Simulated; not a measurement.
**C5H13Al: density, localisation and related maps**

Input file:

```
crystal:
  periodic: [false, false, false]
  atoms:
    - {symbol: Al, position_ang: [-0.483674, 0.098479, -0.186770]}
    - {symbol: C, position_ang: [1.344366, 0.791969, 0.720640]}
    - {symbol: C, position_ang: [-0.492969, 0.812664, -2.013663]}
    - {symbol: C, position_ang: [-1.783893, 0.557755, 1.207556]}
    - {symbol: C, position_ang: [0.048518, -1.880995, -0.143999]}
    - {symbol: C, position_ang: [1.265724, -1.275975, 0.267943]}
    - {symbol: H, position_ang: [2.396723, 0.766470, 0.451851]}
    - {symbol: H, position_ang: [0.965083, 1.750371, 0.329397]}
    - {symbol: H, position_ang: [1.230746, 0.802513, 1.803929]}
    - {symbol: H, position_ang: [-1.356931, 0.458974, -2.584955]}
    - {symbol: H, position_ang: [-0.534285, 1.907429, -2.016390]}
    - {symbol: H, position_ang: [0.403126, 0.522453, -2.572010]}
    - {symbol: H, position_ang: [-1.799065, 1.637225, 1.393593]}
    - {symbol: H, position_ang: [-1.557445, 0.065694, 2.158383]}
    - {symbol: H, position_ang: [-2.799230, 0.264262, 0.923315]}
    - {symbol: H, position_ang: [-0.529390, -2.416968, 0.600424]}
    - {symbol: H, position_ang: [0.002486, -2.268598, -1.155549]}
    - {symbol: H, position_ang: [2.057170, -1.178738, -0.464267]}
    - {symbol: H, position_ang: [1.622940, -1.414884, 1.280670]}
basis:
  gaussian: {orbitals: def2-TZVPP}
hamiltonian: {xc: pbe0, dispersion: d4}
output: {orbitals: {seedname: orbitals}}
```

Command:

```sh
dft run in.yaml --threads 4 --pin off --events-out ev --progress --plain --max-ram 46080MiB --backend cuda --devices 0, --max-vram 37GiB
```

A transition-state structure; geometry: PBE0-D4/def2-TZVP.

Computed with RKS PBE0-D4/def2-TZVPP.

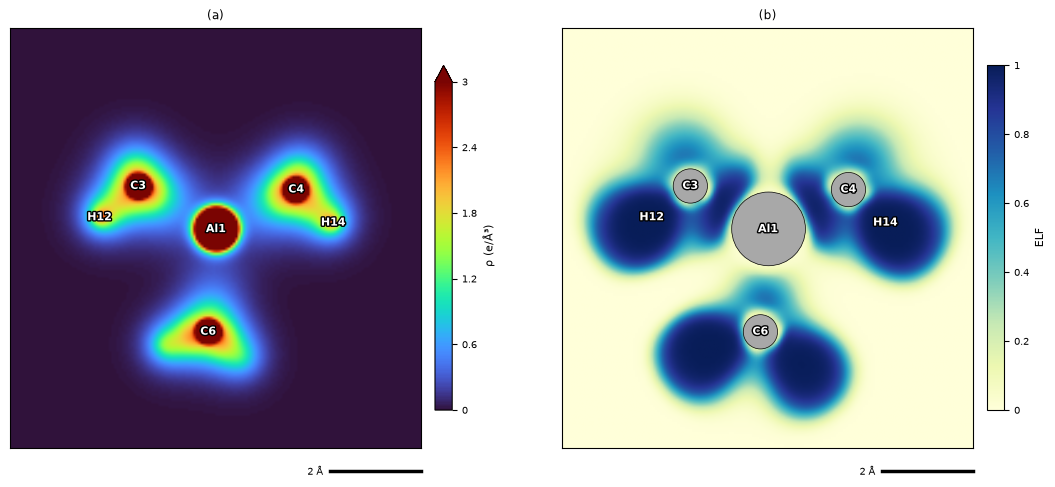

Figure 1. (a) total electron density; (b) ELF on the plane of atoms C3, Al1 and C6. Grey discs cover the atomic cores in the ELF map.

**Read the bonding off the picture.**

- The plane passes through Al, C and H nuclei.
- C–Al (1.96 Å): ρ is about 0.71 e/Å³ halfway; the ELF peaks at about 0.95 between the atoms, as expected for a polar covalent bond.
- C–H (1.09 Å): ρ at the midpoint is about 1.9 e/Å³; the ELF climbs to about 1 towards the hydrogen, as it does in any bond to H (an ordinary covalent bond to hydrogen).
- C–Al (2.27 Å): the density is about 0.37 e/Å³ at the midpoint, with its minimum of 0.3 e/Å³ about 1.4 Å from C; the ELF peaks at about 0.70 in the valence shell of C, 0.7 Å from its nucleus, and is about 0.50 at the midpoint.

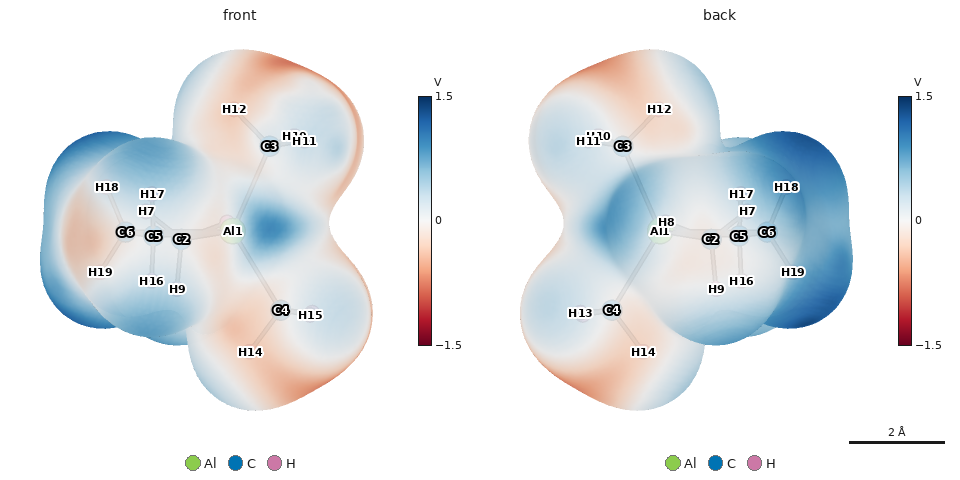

Figure 2. The electrostatic potential painted on the density surface at 0.002 e/bohr³, seen from the front and from behind; the colour scale runs from red (negative) to blue (positive).

**Describe the electrostatic potential map.**

The most negative region (about −0.7 V, or −16 kcal/mol for a unit charge) lies over C3 and C4, the most positive (about +1.3 V, or +30 kcal/mol for a unit charge) over H18 and H19.

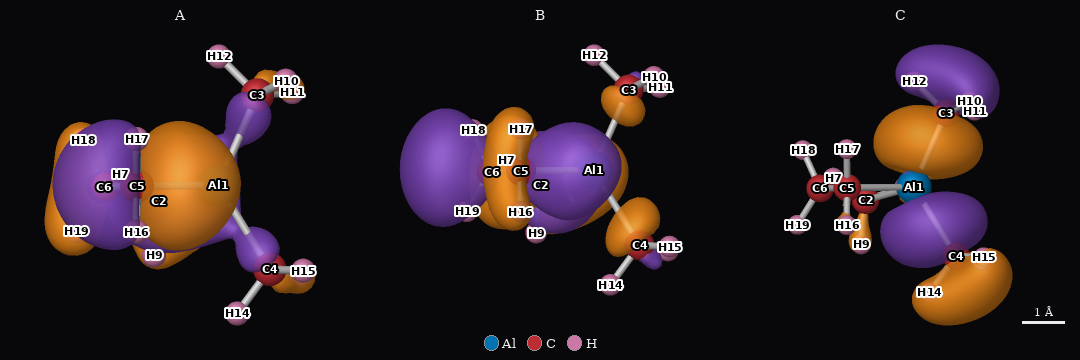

Figure 3. Three frontier orbitals at ±0.08 Å⁻³ᐟ² (orange and purple are the two phases), in no order.

**Order the three orbitals by energy and name them.**

C is the HOMO−1 (−7.23 eV). By Hirshfeld shares it lies mainly on C3 (about 30 %), C4 (about 30 %) and Al1 (about 20 %). A is the HOMO (−6.55 eV). By Hirshfeld shares it lies mainly on C5 (about 35 %), C2 (about 20 %), Al1 (about 15 %) and C6 (about 10 %). B is the LUMO (−0.67 eV). By Hirshfeld shares it lies mainly on C6 (about 35 %), C2 (about 15 %), C5 (about 10 %), Al1 (about 10 %) and H8 (about 5 %).

**What is the HOMO–LUMO gap?**

5.88 eV between the orbital energies.

Timing: the PBE0-D4/def2-TZVPP run behind this (19 atoms in its input) needed 2.5 s of wall time on one NVIDIA H100 GPU, with 4 threads of AMD EPYC 7R13. The host and GPU were shared, and the program was a development build.
